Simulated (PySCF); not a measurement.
Single-point calculation, with input and output: GeH3F (charge +1)

GeH3F, charge +1, multiplicity 2, computed with BLYP/aug-cc-pVDZ, UKS (PySCF 2.14.0).

The geometry is that of the parent species in another charge or spin state. The geometry comes from this level: PBE0-D4/def2-TZVP.

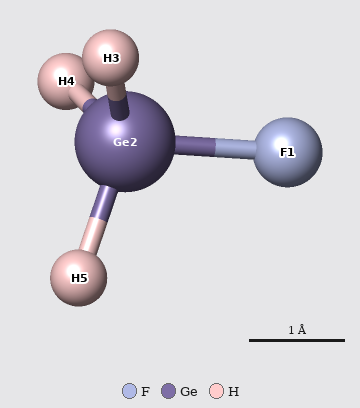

*The input geometry (ball-and-stick view, seen at a tilt; atoms are numbered from 1 in the order of the input). Sticks mark near contacts.*

## The input (calc.py)
```python
from pyscf import gto, dft

mol = gto.Mole()
mol.atom = '''
F     -1.046500     0.474300     1.162200
Ge     0.068200    -0.041600    -0.072800
H      1.331000    -0.512000     0.658600
H     -0.627800    -1.178000    -0.831200
H      0.325100     1.183600    -0.958100
'''
mol.spin = 1
mol.charge = 1
mol.max_memory = 1860
mol.verbose = 3
mol.basis = 'aug-cc-pvdz'
mol.build()

ks = dft.UKS(mol, xc='blyp')
ks.grids.level = 5
ks.conv_tol = 1e-10
ks.kernel()
if not ks.converged:
    ks = ks.newton().run(ks.mo_coeff, ks.mo_occ)

energy = ks.e_tot
print('E = %.10f Eh' % energy)
```

Run on 1 thread of Arm Neoverse V2, 24 GiB of memory available, shared host.

Launch command:
```bash
OMP_NUM_THREADS=1 python calc.py
```

## Output
```
WARN: HOMO -0.329442156595015 >= LUMO -0.329442156595014

WARN: HOMO -0.562152992237249 >= LUMO -0.561590050359494

WARN: HOMO -0.562133918472176 >= LUMO -0.561801403838403

WARN: HOMO -0.56208582425598 >= LUMO -0.561554228113336

WARN: HOMO -0.562932567897281 >= LUMO -0.562679500616503

WARN: HOMO -0.562999483248477 >= LUMO -0.562361134885018

WARN: HOMO -0.562695499745825 >= LUMO -0.56247555639708

SCF not converged.
SCF energy = -2178.24359207313 after 50 cycles  <S^2> = 0.75470197  2S+1 = 2.0046965

WARN: HOMO -0.5588425632115572 > LUMO -0.5660197959906498 was found in the canonicalized orbitals.

converged SCF energy = -2178.2554153535  <S^2> = 0.75475701  2S+1 = 2.0047514
E = -2178.2554153535 Eh
```

## Results in brief

```json
{"quantity": "outcome", "value": "converged"}
{"quantity": "total energy", "value": "−2178.255415 hartree"}
{"quantity": "basis functions", "value": "86"}
{"quantity": "⟨S²⟩", "value": "0.755"}
{"quantity": "wall time", "value": "2.4 min"}
{"quantity": "peak memory", "value": "0.59 GiB"}
```

## Notes

Further notes kept with the run: dipole of an ion depends on the origin; occupied level above an empty one.
